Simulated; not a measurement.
## CaTiO3 (model cell, started as cubic perovskite with Ti in the octahedra), mode at q = (-0.5, -0.5, -0.5) of 221.1i cm⁻¹, pattern of space group no. 167: energy from the parent against largest atomic shift, fitted and tested on a withheld row

System: CaTiO3 (model cell, started as cubic perovskite with Ti in the octahedra), mode at q = (-0.5, -0.5, -0.5) of 221.1i cm⁻¹, pattern of space group no. 167, 2 Ca, 2 Ti and 6 O in the cell. Cell as run: a = 5.380, b = 5.380, c = 5.380 Å, angles 90.0, 60.0, 60.0°, 10 atoms. From the study “CaTiO3 (model cell, started as cubic perovskite with Ti in the octahedra): following an unstable mode”.

Method: DFT LDA, scalar-relativistic, plane waves, PAW; PAW set soft_1. Settings shared by all rows: cutoff 420 eV. Each path keeps the symmetry of its pattern, so a lower phase may lie along a pattern not tried. The starting cell was built on a prototype and not taken from a measurement, so the phase need not exist.

Computed values, one withheld:

| largest atomic shift (Å) | energy from the parent (meV/atom) |
| --- | --- |
| 0 | 0.0 |
| 0.04 | ? |
| 0.08 | -5.4 |
| 0.14 | -15.6 |
| 0.22 | -34.1 |
| 0.32 | -55.1 |
| 0.45 | -51.6 |
| 0.6 | 57.7 |

What energy from the parent should the row at largest atomic shift = 0.04 Å hold? Fit a suitable law to the other rows.

**Law.** Measured from the parent, where it is zero, the energy is expanded in even powers of the amplitude, as for a mode whose two signs are alike. In symbols, E = c2 u² + c4 u⁴ + c6 u⁶, with energy from the parent in meV/atom.

**Fit.** Least squares on 6 rows gives c2 = -850.094, c4 = 3114.57 and c6 = -855.667.

| largest atomic shift (Å) | computed | fit | computed − fit |
| --- | --- | --- | --- |
| 0.08 | -5.4 | -5.31 | -0.09 |
| 0.14 | -15.6 | -15.47 | -0.13 |
| 0.22 | -34.1 | -33.95 | -0.15 |
| 0.32 | -55.1 | -55.31 | 0.21 |
| 0.45 | -51.6 | -51.53 | -0.07 |
| 0.6 | 57.7 | 57.69 | 0.01 |

The quadratic term is negative, so the parent is unstable along this mode; the fit's minimum lies at u = 0.381 Å, 60.4 meV/atom down.

**Prediction.** At largest atomic shift = 0.04 Å the law predicts -1.35 meV/atom. The computed value is -1.4 meV/atom, within one unit of its last digit of the prediction. The row lies between zero, where the law vanishes, and the first fitted row, so this is an interpolation. The miss is of the size of the rounding of the printed values.

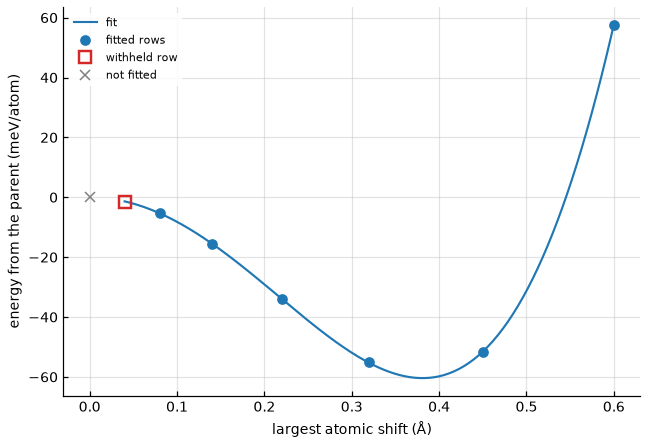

The rows, the fitted law and the withheld row.

Measured cost of this study's runs, whether or not they are used above (LDA, CaTiO3, cutoff 420 eV), all on 4 threads of AMD EPYC 9R45 (Zen 5), shared host:

| run | atoms | k-mesh | q-mesh | runs | wall time |
| --- | --- | --- | --- | --- | --- |
| SCF | 5 | 6×6×6 | – | 1 | 1.1 s |
| cell relaxation | 5 | 8×8×8 | – | 2 | 0.77 to 2.5 s each |
| DFPT phonons | 5 | 8×8×8 | – | 1 | 17 s |
| DFPT phonons | 5 | 8×8×8 | 4×4×4 | 1 | 2.9 min |
| SCF | 10 | 8×8×8 | – | 16 | 1 to 2.2 s each |
| cell relaxation | 10 | 8×8×8 | – | 2 | 3.5 to 14 s each |
| DFPT phonons | 10 | 8×8×8 | – | 1 | 2.9 min |

[Hosts, paths, dates, database ids (printed as entryN), source tags and the programs' standing remarks are cut or masked in the printed files.]
